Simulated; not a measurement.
**PdWO4: a trial structure relaxed**

Where does PdWO4 go from the start given, zircon type (I4_1/amd, No. 141)?

Computed with an electronic-structure code (DFT PBE, scalar-relativistic, plane waves, PAW, unless a step's input says otherwise).

1 further run of the same task is left out (set aside as unsound or not needed).

### 1 The structure to begin with

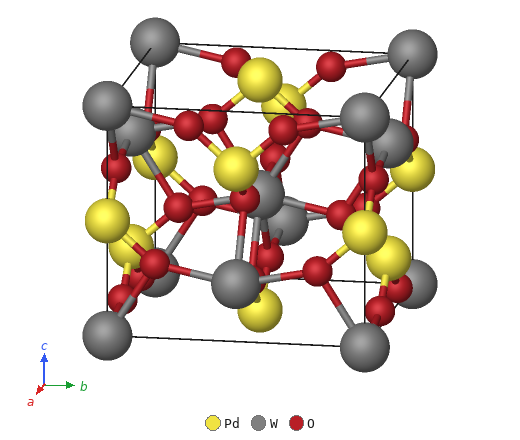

Start, viewed slightly off an axis; palladium yellow, tungsten grey, oxygen red. Atoms on the faces are drawn again on the opposite ones. The cell drawn here is the conventional one.

Coordinates:

```xyz
12
Lattice="-3.3609 3.3609 3.0436 3.3609 -3.3609 3.0436 3.3609 3.3609 -3.0436" Properties=species:S:1:pos:R:3 pbc="T T T"
Pd    3.3609    0.0000    1.5218
Pd    0.0000    0.0000    3.0436
W     0.0000    3.3609    1.5218
W     0.0000    0.0000    0.0000
O     3.3609    2.1221   -1.0890
O     4.5998    0.0000    0.4328
O     0.0000    1.2388    1.9546
O     2.1221    0.0000    0.4328
O     3.3609    1.2388    2.6108
O     1.2388    0.0000    4.1326
O     3.3609   -1.2388    2.6108
O     2.1221    3.3609    1.0890
```

### 2 Probe: one point at the start

The input, input.yaml:

```yaml
crystal:
  lattice:
    - [-3.3609421919, 3.3609421919, 3.0435690237]
    - [3.3609421919, -3.3609421919, 3.0435690237]
    - [3.3609421919, 3.3609421919, -3.0435690237]
  atoms:
    - { symbol: Pd, position: [0.25, 0.75, 0.5] }
    - { symbol: Pd, position: [0.5, 0.5, 0.0] }
    - { symbol: W, position: [0.75, 0.25, 0.5] }
    - { symbol: W, position: [0.0, 0.0, 0.0] }
    - { symbol: O, position: [0.1368, 0.3211, 0.8157] }
    - { symbol: O, position: [0.0711, 0.7554, 0.6843] }
    - { symbol: O, position: [0.5054, 0.3211, 0.1843] }
    - { symbol: O, position: [0.0711, 0.3868, 0.3157] }
    - { symbol: O, position: [0.6132, 0.9289, 0.6843] }
    - { symbol: O, position: [0.6789, 0.8632, 0.1843] }
    - { symbol: O, position: [0.2446, 0.9289, 0.3157] }
    - { symbol: O, position: [0.6789, 0.4946, 0.8157] }
basis:
  ecutwfc: 420
kpoints:
  mp_grid: { grid: [4, 4, 4] }
hamiltonian:
  xc: pbe
scf:
  occupations: { method: gaussian, width: 0.1 }
  lower_state_search: "off"
output:
  forces: true
  stress: true
  eigenvalues: true
```

Launch:

```bash
> dft run input.yaml --threads 1 --pin off --max-ram 2560MiB --backend cpu --events-out ev --progress --plain --runs-dir out
```

The program printed, cut to the lines that bear on the results:

```text
Warning: RAYON_NUM_THREADS=1 ignored (pool sized by the plan → 1); use --threads N
[...]
Pseudopotentials: kind: paw
Pseudopotential: Pd, paw, valence charge 18, recommended cutoff 420 eV (normal), Pd.paw
Pseudopotential: W, paw, valence charge 14, recommended cutoff 420 eV (normal), W.paw
Pseudopotential: O, paw, valence charge 6, recommended cutoff 420 eV (normal), O.paw
Functional definition: PBE
[...]
Crystal: 12 atoms, lattice volume = 137.520 Å³
Basis set: ecut = 420 eV, 2699 PW (Γ), exchange–correlation on 80×80×80 points (8 copies of the dense FFT grid, shifted against one another)
Bands: 68, of which v1, the nominal top of the filled ones, is band 56 counted from 1 (55 counted from 0)
Symmetry: 16 space group operations
[...]
Entropy (-TS):   -0.066543 eV (-5.545 meV/atom)
Fermi energy:    13.487076 eV
[...]
--- Forces (eV/Å), atoms counted from 1 ---
  atom   1  Pd     0.00000000     0.00000000     0.00000000
  atom   2  Pd     0.00000000    -0.00000000     0.00000000
  atom   3  W      0.00000000     0.00000000     0.00000000
  atom   4  W     -0.00000000     0.00000000     0.00000000
  atom   5  O     -0.00000000    -9.87313134   -10.64766021
  atom   6  O      9.87313134     0.00000000   -10.64766021
  atom   7  O      0.00000000     9.87313134   -10.64766021
  atom   8  O     -9.87313134     0.00000000   -10.64766021
[...]
--- Stress (GPa, compression-positive) ---
       32.480414       0.000000       0.000000
        0.000000      32.480414       0.000000
        0.000000      -0.000000      99.402539
  P = ⅓ Tr σ = 54.7878 GPa (547.878 kbar)
--- Band table (eV; the first three rows and the last of 13) ---
[...]
```

Run time: 7.1 s. Hardware: 1 thread of Arm Neoverse V1, shared host; peak memory 0.43 GiB.

From the probe: pressure 54.8 GPa, largest force 14.52 eV/Å, gap on this mesh none (metal). Stress or forces are large, so a loose relaxation on a coarse mesh comes first.

(Part 1 of 3 ends here.)
